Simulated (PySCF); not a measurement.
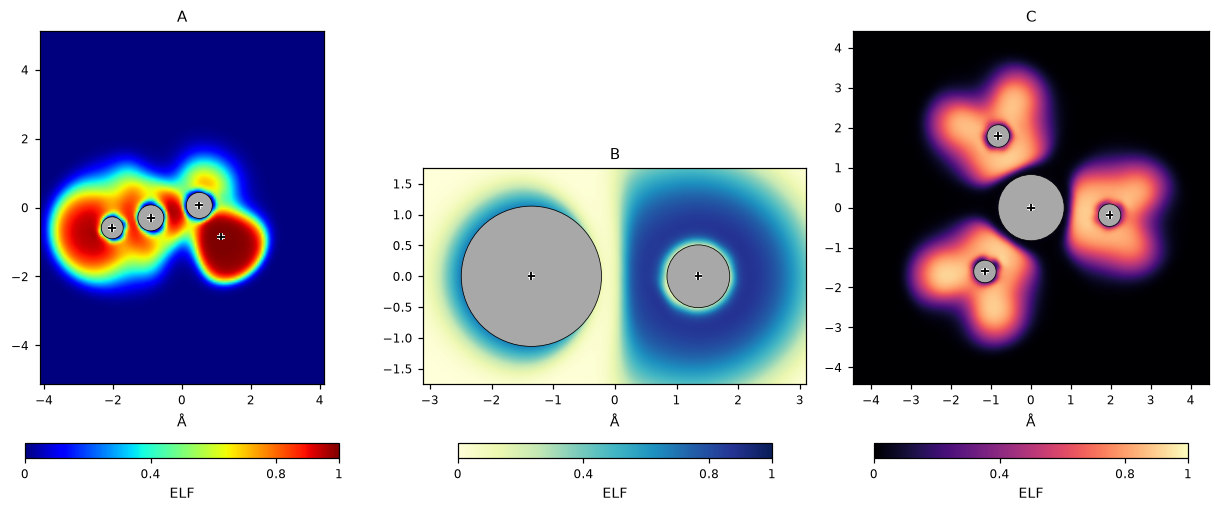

The electron localisation function of 3 systems, each on a plane through atoms (crosses mark nuclei in the plane; grey discs cover the cores).

All numbers below come from PySCF, wB97M-D3(BJ)/def2-TZVPD, SCF density, gas phase.

System 1: C₂H₃N···CO (SMILES CC#N.[C-]#[O+]), the plane of atoms C2, C1 and H5. Geometry: PBE0-D3(BJ)/def2-SVPD.

```json
{"atom": "C", "x (Å)": "-0.4454", "y (Å)": "0.1262", "z (Å)": "0.2095"}
{"atom": "C", "x (Å)": "0.9969", "y (Å)": "0.0530", "z (Å)": "0.0523"}
{"atom": "N", "x (Å)": "2.1445", "y (Å)": "-0.0041", "z (Å)": "-0.0738"}
{"atom": "H", "x (Å)": "-0.9435", "y (Å)": "-0.5312", "z (Å)": "-0.5160"}
{"atom": "H", "x (Å)": "-0.7314", "y (Å)": "-0.1855", "z (Å)": "1.2231"}
{"atom": "H", "x (Å)": "-0.7908", "y (Å)": "1.1563", "z (Å)": "0.0468"}
{"atom": "C", "x (Å)": "-2.5457", "y (Å)": "-1.8908", "z (Å)": "-2.2948"}
{"atom": "O", "x (Å)": "-3.1471", "y (Å)": "-2.4564", "z (Å)": "-3.0629"}
```

System 2: KCl, a plane that holds the molecular axis. Geometry: PBE0-D3(BJ)/def2-SVPD.

```xyz
2

K     0.0733   -0.0498    0.0037
Cl    2.3300    0.5321    1.3825
```

System 3: H₆MgO₃ (charge +2), the plane of atoms O2, Mg1 and O8. Geometry: PBE0-D3(BJ)/def2-SVPD.

```xyz
10

Mg   -0.0186   -1.2935   -0.3356
O     1.7964   -0.5292   -0.1992
H     2.2460    0.0432   -0.8431
H     2.4207   -0.6406    0.5373
O    -1.1329   -1.4936    1.2809
H    -1.2612   -0.8411    1.9898
H    -1.6794   -2.2597    1.5241
O    -0.6936   -1.8842   -2.0920
H    -0.1729   -2.2377   -2.8325
H    -1.6147   -1.8660   -2.4016
```

### Which map belongs to which system?

Panel A is system 1, C₂H₃N···CO: the plane holds C, N and H. C–N (1.16 Å): the ELF peaks at about 0.85 between the atoms: a short, multiple covalent bond. Panel B is system 2, KCl: the plane holds K and Cl. K–Cl (2.71 Å): the ELF peaks at about 0.85 in the valence shell of Cl, 0.8 Å from its nucleus, and is about 0.15 at the midpoint; a closed-shell, largely ionic contact. Panel C is system 3, H₆MgO₃: the plane holds Mg and O. Mg–O (1.97 Å): the ELF peaks at about 0.90 in the valence shell of O, 0.6 Å from its nucleus, and is about 0.35 at the midpoint (a closed-shell, largely ionic contact).

Timing: 3 timed runs behind this (inputs of 2 to 10 atoms) needed 3 to 50 s of wall time each, on one thread of various Arm Neoverse and Intel Xeon processors. The hosts were shared with other jobs, which can slow a run.
